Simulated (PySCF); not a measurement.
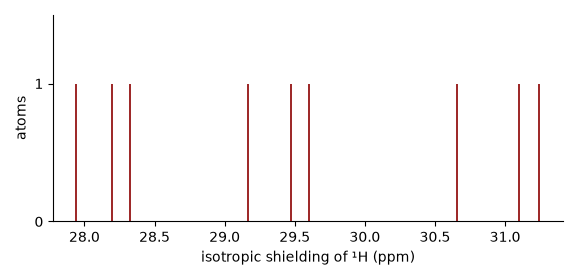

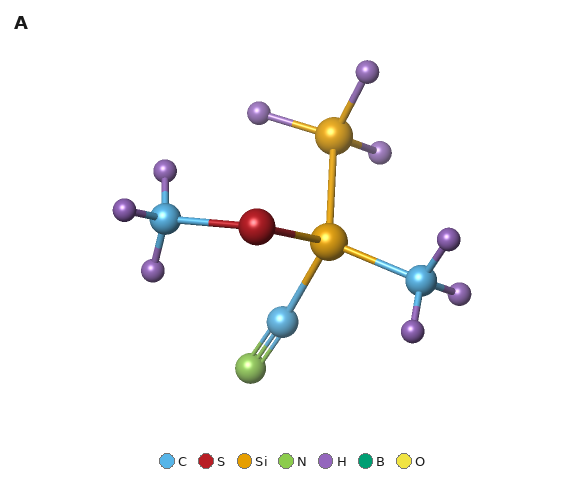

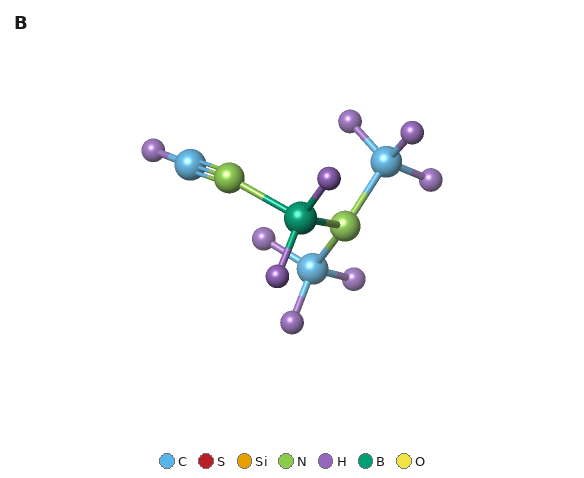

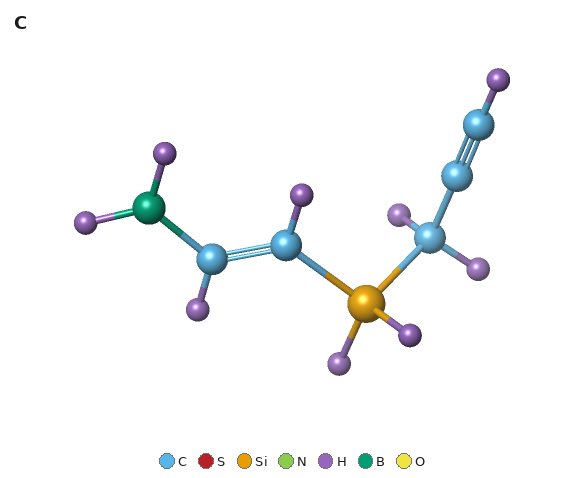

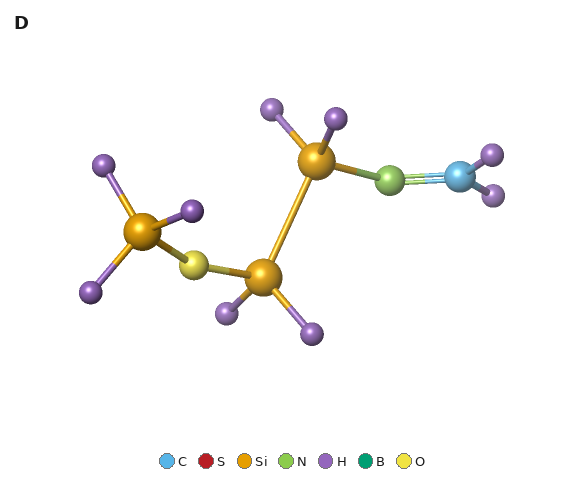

The sticks are computed shieldings of one of the molecules, for one fixed geometry (GFN2-xTB) with near-equal lines merged to their mean. Low shielding means a high chemical shift. Method: GIAO PBE0/pcSseg-1 NMR shielding, non-relativistic, gas phase (PySCF 2.14.0).

Question: Which molecule gives this pattern?

Answer: A, `CS[Si@](C)([SiH3])C#N`. Its 9 H atoms give lines at 27.94, 28.20, 28.32, 29.16, 29.47, 29.60, 30.66, 31.10, 31.24 ppm.

The geometry is semi-empirical. Around B, Si such bond lengths and angles can be off by a tenth of an ångström or more and by several degrees, and values that hang on the shape move with them.

Cost: 4 timed runs behind this (PBE0/pcSseg-1 NMR shielding; inputs of 15 to 16 atoms) took 33 to 70 s of wall time each, on one thread of Arm Neoverse N1. The hosts were shared with other jobs, which can slow a run.
